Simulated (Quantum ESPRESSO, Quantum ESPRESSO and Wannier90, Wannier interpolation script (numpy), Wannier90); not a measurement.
# 2H FeI2 monolayer: anisotropy of the anomalous Hall effect

Aim: see how the Hall vector of 2H FeI2 monolayer follows the direction of the moments.

Method: PBE, plane waves, spinors with spin–orbit coupling; Wannier interpolation, in Quantum ESPRESSO and Wannier90.

## (1) The structure

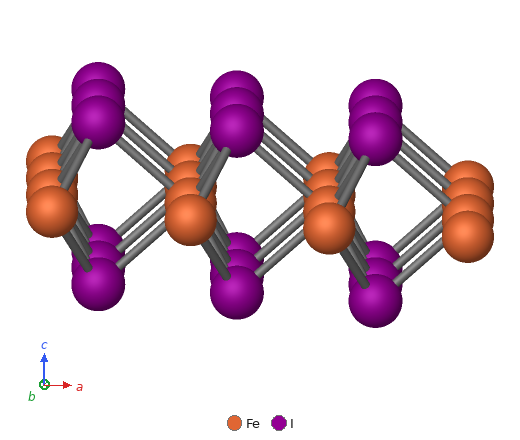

Start, viewed nearly edge on; iron orange, iodine purple. 3×3×1 cells are drawn. Bonds to atoms that aren't drawn are left out. Some periodic images of atoms are drawn too.

The cell holds 3 atoms: 1 Fe and 2 I. Its edges and angles: a = 3.453 Å, b = 3.453 Å, c = 16.510 Å, α = 90.0°, β = 90.0°, γ = 120.0°. own sheet built from covalent radii, 13 A of vacuum; start for a relaxation. Vacuum lies along c.

 

## (2) Coarse relaxation

The built sheet is only a guess, so atoms and in-plane cell are relaxed first, cheaply: no spin–orbit coupling and a coarse mesh. The height of the cell is held.

Input file relax.in:

```
&control
  calculation = 'vc-relax', prefix = 'w', outdir = './tmp', pseudo_dir = './pseudo', forc_conv_thr = 2e-03, etot_conv_thr = 1e-5, nstep = 45
/
&system
  ibrav = 0, nat = 3, ntyp = 2
  ecutwfc = 81
  occupations = 'smearing', smearing = 'fd', degauss = 0.003675
  nspin = 2
  starting_magnetization(1) = 0.375
/
&electrons
  conv_thr = 1e-09, mixing_beta = 0.4, electron_maxstep = 100
/
&ions
/
&cell
  cell_dofree = '2Dxy', press_conv_thr = 2.0
/
CELL_PARAMETERS angstrom
 3.4525400000 0.0000000000 0.0000000000
 -1.7262700000 2.9899870000 0.0000000000
 0.0000000000 0.0000000000 16.5100000000
ATOMIC_SPECIES
 Fe 1.0 Fe.upf
 I 1.0 I.upf
ATOMIC_POSITIONS crystal
 Fe 0.0000000000 0.0000000000 0.5000000000
 I 0.3333333300 0.6666666700 0.6062975600
 I 0.3333333300 0.6666666700 0.3937024400
K_POINTS automatic
 6 6 1 0 0 0
```

The run is started by

```sh
$ OMP_NUM_THREADS=1 mpirun -n 4 pw.x -nk 4 -in relax.in > relax.out
```

What it wrote:

```text
[excerpt: banner, timings and solver notes left out]
Program PWSCF v.7.5 starts
     bravais-lattice index     =            0
     lattice parameter (alat)  =       6.5244  a.u.
     unit-cell volume          =    1150.1426 (a.u.)^3
     number of atoms/cell      =            3
     number of atomic types    =            2
     number of electrons       =        30.00
     number of Kohn-Sham states=           19
[...]
Called by *egterg:
     Called by h_psi:
                                        0.00s GPU  (    1898 calls)
     General routines
     Parallel routines
=------------------------------------------------------------------------------=
   JOB DONE.
=------------------------------------------------------------------------------=
=------------------------------------------------------------------------------=
   JOB DONE.
=------------------------------------------------------------------------------=
[key lines of the parts left out:]
!    total energy              =    -302.42582717 Ry
total magnetization       =     4.00 Bohr mag/cell
the Fermi energy is     0.5650 ev
convergence has been achieved in  17 iterations
```

Run time: 4.7 min. Hardware: 4 MPI ranks of Arm Neoverse V1, shared host.

Over 10 geometries the lattice constant goes from 3.453 to 3.714 Å and the thickness between the outer atoms from 3.51 to 3.59 Å; the total force ends at 0.0057 eV/Å.

## (3) Relaxation

A finer mesh and a tighter force limit carry the relaxation on; a new start also renews the basis for the changed cell.

Input file relax.in:

```
&control
  calculation = 'vc-relax', prefix = 'w', outdir = './tmp', pseudo_dir = './pseudo', forc_conv_thr = 4e-04, etot_conv_thr = 1e-5, nstep = 45
/
&system
  ibrav = 0, nat = 3, ntyp = 2
  ecutwfc = 81
  occupations = 'smearing', smearing = 'fd', degauss = 0.003675
  nspin = 2
  starting_magnetization(1) = 0.375
/
&electrons
  conv_thr = 1e-09, mixing_beta = 0.4, electron_maxstep = 100
/
&ions
/
&cell
  cell_dofree = '2Dxy', press_conv_thr = 0.5
/
CELL_PARAMETERS angstrom
 3.7136644627 0.0000000000 0.0000000000
 -1.8568322313 3.2161277658 0.0000000000
 0.0000000000 0.0000000000 16.5100000000
ATOMIC_SPECIES
 Fe 1.0 Fe.upf
 I 1.0 I.upf
ATOMIC_POSITIONS crystal
 Fe 0.0000000000 0.0000000000 0.5000000000
 I 0.3333333333 0.6666666667 0.6087906385
 I 0.3333333333 0.6666666667 0.3912093615
K_POINTS automatic
 7 7 1 0 0 0
```

What it wrote:

```text
[excerpt: banner, timings and solver notes left out]
[banner, memory and clock lines left out]
     bravais-lattice index     =            0
     lattice parameter (alat)  =       7.0178  a.u.
     unit-cell volume          =    1330.6984 (a.u.)^3
     number of atoms/cell      =            3
     number of atomic types    =            2
     number of electrons       =        30.00
[...]
0.00002124  -0.00000000   0.00000000            3.12       -0.00        0.00
  -0.00000000   0.00002124   0.00000000           -0.00        3.12        0.00
   0.00000000   0.00000000  -0.00001442            0.00        0.00       -2.12
     XML data file, charge density, pseudopotentials, collected wavefunctions
                                        0.00s GPU  (    1740 calls)
                                        0.00s GPU  (    1740 calls)
[key lines of the parts left out:]
!    total energy              =    -302.43215135 Ry
total magnetization       =     4.00 Bohr mag/cell
the Fermi energy is     0.1357 ev
convergence has been achieved in  18 iterations
```

Elapsed: 5.9 min, on 4 MPI ranks.

Over 10 geometries the lattice constant goes from 3.714 to 3.821 Å and the thickness between the outer atoms from 3.59 to 3.55 Å; the total force ends at 0.0014 eV/Å.

## (4) SCF on spinors, Quantum ESPRESSO

Without spin–orbit coupling the anomalous Hall conductivity of a collinear magnet vanishes, so the run uses two-component states. It also sets the energy scale for the windows of the Wannier step. With the coupling on, the direction of the moments lowers the symmetry and decides which components may be finite.

Starting order: parallel moments, majority spin along (0.00, 0.00, 1.00).

Input file scf.in:

```
&control
  calculation = 'scf', prefix = 'w', outdir = './tmp', pseudo_dir = './pseudo'
/
&system
  ibrav = 0, nat = 3, ntyp = 2
  ecutwfc = 77
  occupations = 'smearing', smearing = 'fd', degauss = 0.003675
  nbnd = 39
  noncolin = .true., lspinorb = .true.
  starting_magnetization(1) = 0.375, angle1(1) = 0.0000, angle2(1) = 0.0000
/
&electrons
  conv_thr = 1e-09, mixing_beta = 0.4, mixing_mode = 'plain', electron_maxstep = 100
/
CELL_PARAMETERS angstrom
 3.82139210 0.00000000 0.00000000
 -1.91069605 3.30942264 0.00000000
 0.00000000 0.00000000 16.51000000
ATOMIC_SPECIES
 Fe 1.0 Fe.upf
 I 1.0 I.upf
ATOMIC_POSITIONS crystal
 Fe 0.00000000 0.00000000 0.50000000
 I 0.33333333 0.66666667 0.60765454
 I 0.33333333 0.66666667 0.39234546
K_POINTS automatic
 6 6 1 0 0 0
```

The run is started by

```sh
$ OMP_NUM_THREADS=1 mpirun -n 4 pw.x -nk 4 -in scf.in > scf.out
```

What it wrote:

```text
[excerpt: banner, timings and solver notes left out]
[banner, memory and clock lines left out]
     bravais-lattice index     =            0
     lattice parameter (alat)  =       7.2214  a.u.
     unit-cell volume          =    1409.0211 (a.u.)^3
     number of atoms/cell      =            3
     number of atomic types    =            2
     number of electrons       =        30.00
[...]
xc contribution           =     -51.53046712 Ry
     ewald contribution        =     180.09615729 Ry
     total magnetization       =    -0.00    -0.00     3.97 Bohr mag/cell
     absolute magnetization    =     4.05 Bohr mag/cell
     convergence has been achieved in  17 iterations
     XML data file, charge density, pseudopotentials, collected wavefunctions
                                        0.00s GPU  (     268 calls)
                                        0.00s GPU  (     268 calls)
[key lines of the parts left out:]
!    total energy              =    -302.43166588 Ry
the Fermi energy is     0.2016 ev
```

Run time: 2.7 min. Hardware: 4 MPI ranks; 11 min of CPU time.

This step gave:

| Item | Value |
| --- | --- |
| Fermi energy | 0.2016 eV |
| magnetization | 0, 0, 3.97 μB |
| absolute magnetization | 4.05 μB |

The run ends ferromagnetic, in the typed pattern.

## (5) States on the Wannier mesh

This interface needs every point of a uniform mesh, without symmetry, and many empty states for the outer window.

Input file nscf.in:

```
&control
  calculation = 'nscf', prefix = 'w', outdir = './tmp', pseudo_dir = './pseudo', verbosity = 'low'
/
&system
  ibrav = 0, nat = 3, ntyp = 2
  ecutwfc = 77
  occupations = 'smearing', smearing = 'fd', degauss = 0.003675
  nbnd = 102
  noncolin = .true., lspinorb = .true.
  starting_magnetization(1) = 0.375, angle1(1) = 0.0000, angle2(1) = 0.0000
  nosym = .true., noinv = .true.
/
&electrons
  conv_thr = 1e-09, mixing_beta = 0.4, mixing_mode = 'plain', electron_maxstep = 100, diago_full_acc = .true.
/
CELL_PARAMETERS angstrom
 3.82139210 0.00000000 0.00000000
 -1.91069605 3.30942264 0.00000000
 0.00000000 0.00000000 16.51000000
ATOMIC_SPECIES
 Fe 1.0 Fe.upf
 I 1.0 I.upf
ATOMIC_POSITIONS crystal
 Fe 0.00000000 0.00000000 0.50000000
 I 0.33333333 0.66666667 0.60765454
 I 0.33333333 0.66666667 0.39234546
K_POINTS crystal
16
 0.0000000000 0.0000000000 0.0000000000 0.06250000
 0.0000000000 0.2500000000 0.0000000000 0.06250000
 0.0000000000 0.5000000000 0.0000000000 0.06250000
 ... (the rest of the uniform mesh)
```

The run is started by

```sh
$ OMP_NUM_THREADS=1 mpirun -n 4 pw.x -nk 4 -in nscf.in > nscf.out
```

What it wrote:

```text
[excerpt: banner, timings and solver notes left out]
[banner, memory and clock lines left out]
     bravais-lattice index     =            0
     lattice parameter (alat)  =       7.2214  a.u.
     unit-cell volume          =    1409.0211 (a.u.)^3
     number of atoms/cell      =            3
     number of atomic types    =            2
     number of electrons       =        30.00
     number of Kohn-Sham states=          102
     kinetic-energy cutoff     =      77.0000  Ry
     charge density cutoff     =     308.0000  Ry
[...]
11.5448  11.5613  11.6465  11.6889  11.7583  11.8956  11.9067  11.9924
    12.7012  12.9420  13.9504  14.0509  14.4112  14.6358  14.6524  14.8633
    14.8893  14.9148  15.0248  15.0590  15.0953  15.1083  15.2549  15.3126
    16.0076  16.1708  16.2396  16.3442  16.4547  16.6513  17.0351  17.2305
    17.2472  17.4196  17.7411  18.0320  18.2980  18.4123
     the Fermi energy is     0.2430 ev
     (compare with:     0.2016 eV, computed in scf)
     XML data file, pseudopotentials, collected wavefunctions
                                        0.00s GPU  (     289 calls)
                                        0.00s GPU  (     289 calls)
```

Run time: 6.4 min. Hardware: 4 MPI ranks; 26 min of CPU time.

## (6) Overlaps, projections and spin matrices

Overlaps between neighbouring points give spreads and the position operator; the spin matrices serve the spin current.

Input file pw2wan.in:

```
&inputpp
  outdir = './tmp', prefix = 'w', seedname = 'w'
  write_mmn = .true., write_amn = .true., write_spn = .true., spn_formatted = .true.
/
```

The run is started by

```sh
$ OMP_NUM_THREADS=1 mpirun -n 4 pw2wannier90.x -in pw2wan.in > pw2wannier90.out
```

What it wrote:

```text
[excerpt: banner, timings and solver notes left out]
[banner, memory and clock lines left out]
     Reading nscf_save data
     ./tmp/w.save/
     IMPORTANT: XC functional enforced from input :
     Exchange-correlation= PBE
                           (   1   4   3   4   0   0   0)
     Any further DFT definition will be discarded
     Please, verify this is what you really want
     Reading collected, re-writing distributed wavefunctions
      Spin CASE ( non-collinear )
  Wannier mode is: standalone
  -----------------
  *** Reading nnkp
  -----------------
[...]
0.000000    0.000000    2.160208  2  1  1    1.000000
[... cut ...]
  *** Compute  A projections
  Number of local k points =       16
  AMN calculated
  ---------------
  *** Compute  M
  ---------------
  Number of local k points =       16
  MMN calculated
  ------------------
  *** Compute  Spin
  ------------------
  Number of local k points =       16
  SPIN calculated
  *** Orbital terms are not computed
  *** SHC terms are not computed
  ----------------
  *** Write bands
  ----------------
  *** Plot info is not printed
  *** Parity info is not printed
  ------------
  *** Stop pp
  ------------
     Internal routines:
     Internal routines:
```

Wall time 51 s (4 MPI ranks).

## (7) Wannier90

The subspace is chosen for smoothness across the zone with the frozen states kept; with no localisation steps the functions are the projections of the trial orbitals on that subspace.

Input file w.win:

```
num_wann = 28
num_bands = 94
exclude_bands = 1-8
dis_win_max = 17.28
dis_froz_max = 3.24
dis_num_iter = 100
dis_conv_tol = 1e-7
dis_mix_ratio = 0.8
num_iter = 0
conv_tol = 1e-6
conv_window = 4
num_print_cycles = 50
guiding_centres = true
spinors = true
spn_formatted = true
write_u_matrices = true
begin projections
f=0.000000,0.000000,0.500000:s;d
f=0.333333,0.666667,0.607655:s;p
f=0.333333,0.666667,0.392345:s;p
end projections
begin unit_cell_cart
ang
 3.82139210 0.00000000 0.00000000
 -1.91069605 3.30942264 0.00000000
 0.00000000 0.00000000 16.51000000
end unit_cell_cart
begin atoms_frac
Fe 0.00000000 0.00000000 0.50000000
I 0.33333333 0.66666667 0.60765454
I 0.33333333 0.66666667 0.39234546
end atoms_frac
mp_grid = 4 4 1
begin kpoints
 0.0000000000 0.0000000000 0.0000000000
 0.0000000000 0.2500000000 0.0000000000
 0.0000000000 0.5000000000 0.0000000000
 ... (the rest of the uniform mesh)
end kpoints
```

The run is started by

```sh
$ OMP_NUM_THREADS=1 mpirun -n 4 wannier90.x w > wannier90.out
```

What it wrote:

```text
[excerpt: banners, tables of k-points and intermediate centres left out]
                                    SYSTEM
                                    ------
                              Lattice Vectors (Ang)
                    a_1     3.821392   0.000000   0.000000
                    a_2    -1.910696   3.309423   0.000000
                    a_3     0.000000   0.000000  16.510000
                   Unit Cell Volume:     208.79539  (Ang^3)
                        Reciprocal-Space Vectors (Ang^-1)
                    b_1     1.644214   0.949287  -0.000000
[...]
 All done: wannier90 exiting
```

Read from the output:

```yaml
gauge_invariant_spread: 33.04 Å²
diagonal_spread: 0.4002 Å²
off_diagonal_spread: 12.34 Å²
total_spread: 45.78 Å²
```

Interpolated by postw90 (geninterp) along a path through the zone, the model misses the run's bands near the Fermi energy by 15 meV r.m.s. (73 meV at most).

(Continued in part 2 of 2.)

[Logs and program files are shortened in this print: banners, set-up blocks, solver, clock and traceback lines can be left out without a mark of their own.]

[Logs are printed without paths, hosts, clocks, repeated set-up lines and the standing remarks that a program may print on its own settings, such as how far it seeks lower states.]

[Hosts, paths, dates, database ids (printed as entryN), source tags and the programs' standing remarks are cut or masked in the printed files.]

[Where a cell is said to come from a database of computed structures, the database is the Materials Project.]

[Lattice constants of own cells that a recipe calls measured were typed without a cited source.]
